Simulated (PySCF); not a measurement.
# C5H7FSi: NMR shielding calculation

- system: C5H7FSi
- method: GIAO BHandHLYP/pcSseg-1 NMR shielding, non-relativistic, gas phase (PySCF 2.14.0)

The geometry comes from this level: B3LYP-D3(BJ)/def2-SVP. Figures and captions count atoms from 1; the log counts them from 0 in places.

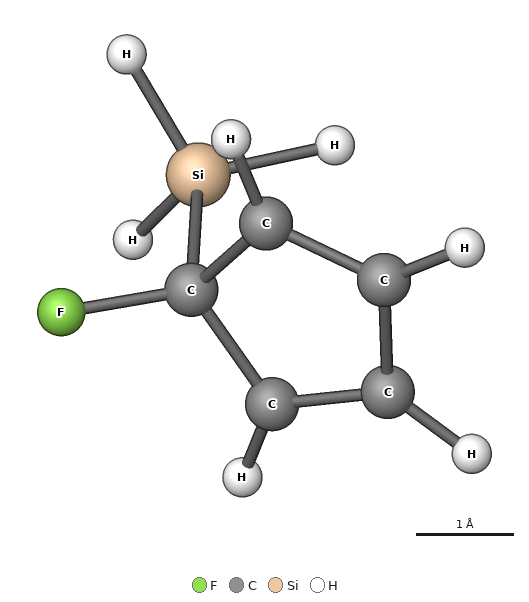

The input geometry (ball-and-stick view, seen at a tilt).

Input file
```
{"job": {"kind": "nmr", "xc": "BHandHLYP", "basis": "pcSseg-1", "pop": false}, "charge": 0, "multiplicity": 1}
F      1.121603     0.938840    -1.683298
C      0.399769     0.361791    -0.646441
Si     1.716260    -0.447284     0.541376
C     -0.406939     1.283978     0.211298
C     -1.585393     0.671221     0.489735
C     -1.671828    -0.582067    -0.265728
C     -0.546824    -0.738390    -1.008659
H      1.028130    -1.091577     1.690451
H      2.495294    -1.452362    -0.235945
H      2.641936     0.620504     1.014823
H     -0.034553     2.233425     0.595132
H     -2.351406     1.033312     1.176993
H     -2.510443    -1.278055    -0.215102
H     -0.296285    -1.553809    -1.686801
```

The first line tells a small driver script what to run in PySCF; the rest is the geometry in Å.

Machine: 1 CPU thread, shared host.

Run as:
```bash
OMP_NUM_THREADS=1 python <driver script> task.json out
```

Output
```
coarse grid: 12480 points
cycle   1  E = -583.7124565123  dE =  1.039e+00  |g| = 5.170e-01  |ddm| = 3.353e+00
cycle   2  E = -583.7255974263  dE = -1.314e-02  |g| = 5.374e-01  |ddm| = 7.748e-01
cycle   3  E = -583.7710914538  dE = -4.549e-02  |g| = 5.966e-02  |ddm| = 3.969e-01
cycle   4  E = -583.7716614434  dE = -5.700e-04  |g| = 3.551e-02  |ddm| = 7.932e-02
cycle   5  E = -583.7719631211  dE = -3.017e-04  |g| = 7.202e-03  |ddm| = 3.377e-02
cycle   6  E = -583.7719750706  dE = -1.195e-05  |g| = 2.908e-03  |ddm| = 8.713e-03
cycle   7  E = -583.7719774691  dE = -2.398e-06  |g| = 4.313e-04  |ddm| = 3.300e-03
final grid: 117176 points
cycle   8  E = -583.8098643954  dE = -1.208e-05  |g| = 3.465e-03  |ddm| = 1.359e-02
cycle   9  E = -583.8098642022  dE =  1.933e-07  |g| = 3.857e-03  |ddm| = 5.841e-03
cycle  10  E = -583.8098668464  dE = -2.644e-06  |g| = 2.653e-04  |ddm| = 2.822e-03
cycle  11  E = -583.8098668584  dE = -1.200e-08  |g| = 1.057e-04  |ddm| = 2.962e-04
cycle  12  E = -583.8098668610  dE = -2.599e-09  |g| = 1.984e-05  |ddm| = 1.149e-04
cycle  13  E = -583.8098668612  dE = -1.216e-10  |g| = 7.723e-06  |ddm| = 3.109e-05
```

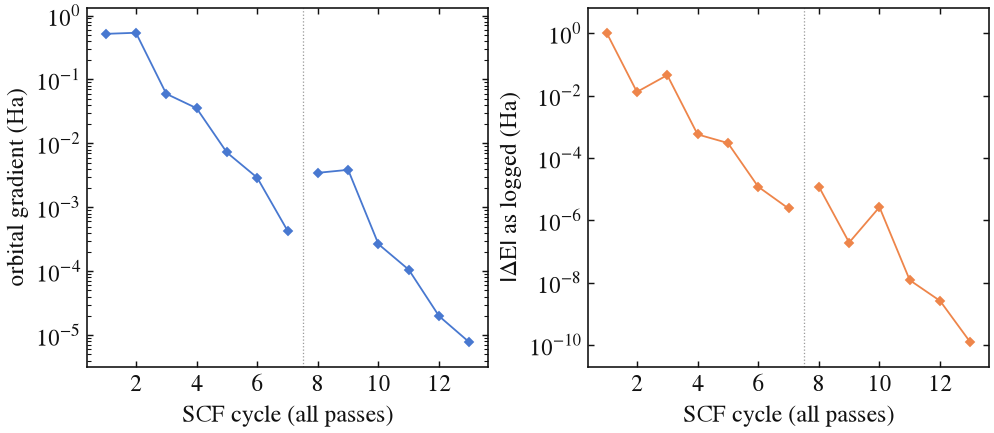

Convergence of the self-consistent field: orbital gradient and size of the energy change against the SCF cycle. The dotted line marks the change from a coarse to the final integration grid. The first 7 cycles use a coarse grid, the final grid takes over at cycle 8, and the field converges after 13 cycles in all.

```
converged SCF energy = -583.8098668612

GIAO shielding tensors (ppm)
atom      isotropic    diamagn.    paramagn.     s11        s22        s33       span
  0 F      418.718     472.741     -54.023    369.923    427.743    458.488     88.565
  1 C       79.419     245.359    -165.940     56.800     68.435    113.021     56.221
  2 Si     401.057     877.488    -476.431    347.373    398.747    457.052    109.679
  3 C       38.595     255.368    -216.773    -70.107     24.912    160.980    231.087
  4 C       45.068     254.185    -209.118    -64.731     48.196    151.739    216.470
  5 C       45.016     254.190    -209.174    -64.765     48.141    151.671    216.436
  6 C       38.660     255.381    -216.721    -69.986     24.824    161.142    231.129
  7 H       28.669      28.901      -0.232     24.903     27.597     33.508      8.604
  8 H       27.193      28.821      -1.627     23.966     25.340     32.274      8.308
  9 H       27.194      28.819      -1.625     23.969     25.336     32.277      8.308
 10 H       24.618      31.273      -6.656     21.756     25.161     26.936      5.179
 11 H       24.989      30.243      -5.254     23.290     23.969     27.709      4.420
 12 H       24.989      30.243      -5.254     23.293     23.966     27.708      4.415
 13 H       24.622      31.273      -6.652     21.753     25.164     26.947      5.194
```

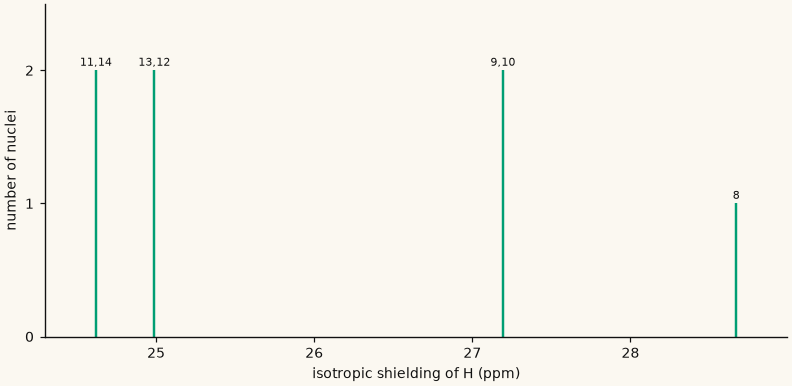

Isotropic shieldings of the hydrogen nuclei in this fixed geometry, labelled by atom number; shielding grows to the right, so chemical shift grows to the left. The least shielded is H11 (24.6 ppm), the most shielded H8 (28.7 ppm).

Summary

| quantity | value |
| --- | --- |
| outcome | converged |
| total energy | −583.809867 hartree |
| HOMO | −7.69 eV |
| LUMO | −0.42 eV |
| dipole moment | 2.01 D |
| isotropic shielding, F | 418.7 ppm |
| isotropic shielding, C | 38.6 to 79.4 ppm |
| isotropic shielding, Si | 401.1 ppm |
| isotropic shielding, H | 24.6 to 28.7 ppm |
| wall time | 16 s |
| peak memory | 0.76 GiB |

Hardware used: one thread of Arm Neoverse V1. The machine was shared with other jobs.
